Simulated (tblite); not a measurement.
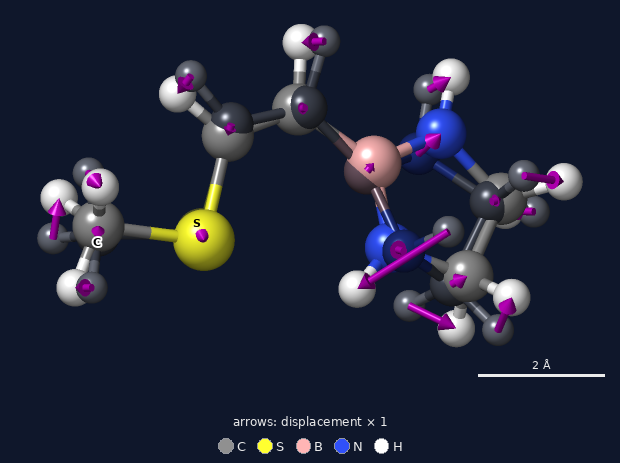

This is a relaxation of C₅H₁₁BN₂S. The starting structure is drawn faded, the final one solid; purple arrows show the displacements, at their true length. The two geometries are superimposed by the best rigid fit.

The picture is a ball-and-stick view, seen at a tilt.

Level of theory: tblite, GFN2-xTB geometry optimisation, gas phase. 

> Which element moves most?

Hydrogen: up to 1.81 Å, against 0.68 Å for nitrogen.

> What happened in the run?

An H atom moves most after the best rigid fit: 1.81 Å. Largest moves by element: H 1.81 Å, N 0.68 Å, S 0.32 Å, C 0.32 Å, B 0.17 Å. Some distances before and after: B–N 1.547 → 1.405 Å, B–N 1.525 → 1.410 Å, C–S 1.821 → 1.758 Å, H–N 1.056 → 1.003 Å. Among the angles between lasting bonds that change: B–N–H 107.1° → 129.9°, B–N–H 111.6° → 130.2°, C–N–H 105.4° → 117.6°. Groups turn about C–C by about 65°, C–S by about 45°, B–C by about 35°. After 143 geometry steps the energy has fallen by 42.2 kcal/mol. Cost: 0.98 s on 1 thread of Arm Neoverse V2, with other jobs on the host.
